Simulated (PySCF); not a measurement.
**Cl₃ (charge −1): density, localisation and related maps**

Input file:

```
{"job": {"kind": "inter", "xc": "wB97M-D3(BJ)", "basis": "def2-TZVPD", "pairs": false}, "charge": -1, "multiplicity": 1, "parts": [{"atoms": "0-1", "charge": 0, "multiplicity": 1}, {"atoms": "2-2", "charge": -1, "multiplicity": 1}]}
Cl     1.110020     0.221536    -0.389632
Cl    -1.075489    -0.139667     0.203870
Cl     3.296257     0.582642    -0.983107
```

Command:

```sh
OMP_NUM_THREADS=1 python cluster_run.py task.json out
```

Geometry: PBE0-D3(BJ)/def2-TZVPD.

Level of theory: wB97M-D3(BJ)/def2-TZVPD, SCF density, gas phase in PySCF.

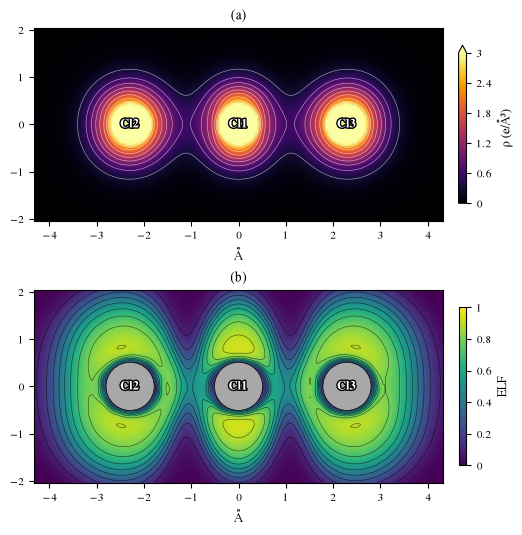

Figure 1. (a) electron density; (b) electron localisation function on a plane that holds the molecular axis. Grey discs cover the atomic cores in the ELF map.

What do the fields say about this system?

Answer. Atoms in the plane: Cl.
Cl–Cl (2.29 Å): the density is about 0.58 e/Å³ at the midpoint; the ELF peaks at about 0.80 in the valence shell of Cl, 0.8 Å from its nucleus, and is about 0.55 at the midpoint.
The ELF also peaks beside Cl2, Cl1 and Cl3, away from the bonds: lone-pair regions.

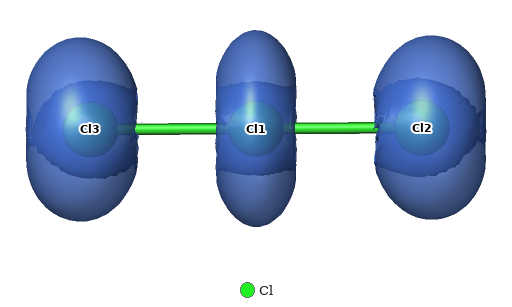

Figure 2. Isosurface of the electron localisation function at 0.8 (blue), seen from one side. Only the valence region is drawn (cores and ρ < 0.01 e/Å³ removed).

Where are the electrons localised?

Answer. The ELF exceeds this value in three regions wrapped around Cl (its lone pairs, merged into a ring or cap).

The PySCF run behind this (3 atoms in its input) needed 21 s of wall time on one thread of Arm Neoverse N1, with a peak memory of 0.52 GiB. The host was shared, so the time is rough.
